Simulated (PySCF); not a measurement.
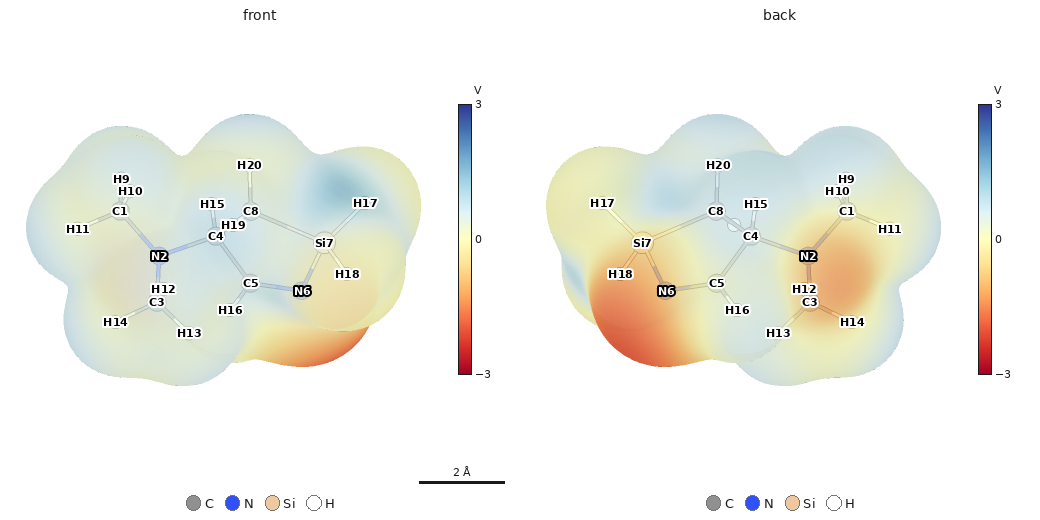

Figure. C5H12N2Si. The electrostatic potential painted on the density surface at 0.002 e/bohr³, seen from the front and from behind; red is negative and blue positive.

Geometry: GFN2-xTB.

Level of theory: PBE0/pcSseg-1, SCF density, gas phase, non-relativistic (PySCF).

```xyz
20

C    -2.0700    0.9743    0.1572
N    -1.2199    0.0467   -0.5552
C    -1.3662   -1.3062   -0.0609
C     0.1563    0.4878   -0.6678
C     0.9050   -0.3865   -1.6465
N     2.0923   -0.7465   -1.4390
Si    2.6894   -0.1640    0.0996
C     1.0017    0.5611    0.6240
H    -1.9799    1.9625   -0.2922
H    -1.8283    1.0518    1.2283
H    -3.1040    0.6428    0.0625
H    -1.2095   -1.3960    1.0249
H    -0.6552   -1.9557   -0.5686
H    -2.3770   -1.6485   -0.2850
H     0.1228    1.4842   -1.1322
H     0.3924   -0.6803   -2.5573
H     3.7156    0.8505   -0.1165
H     3.1447   -1.2969    0.8975
H     0.5414   -0.0493    1.3998
H     1.0434    1.5789    1.0050
```

Question: Describe the electrostatic potential map.

Answer: The most negative region (about −2.0 V) lies over N6, the most positive (about +1.4 V) over Si7. N6 is a likely acceptor of a hydrogen bond.

Question: How polar is the molecule by this calculation?

Answer: Its dipole moment is 2.62 D.

The PBE0/pcSseg-1 NMR shielding run behind this (20 atoms in its input) took 51 s on one thread of Arm Neoverse V1, with a peak memory of 0.92 GiB. The host was shared, so the time is rough.
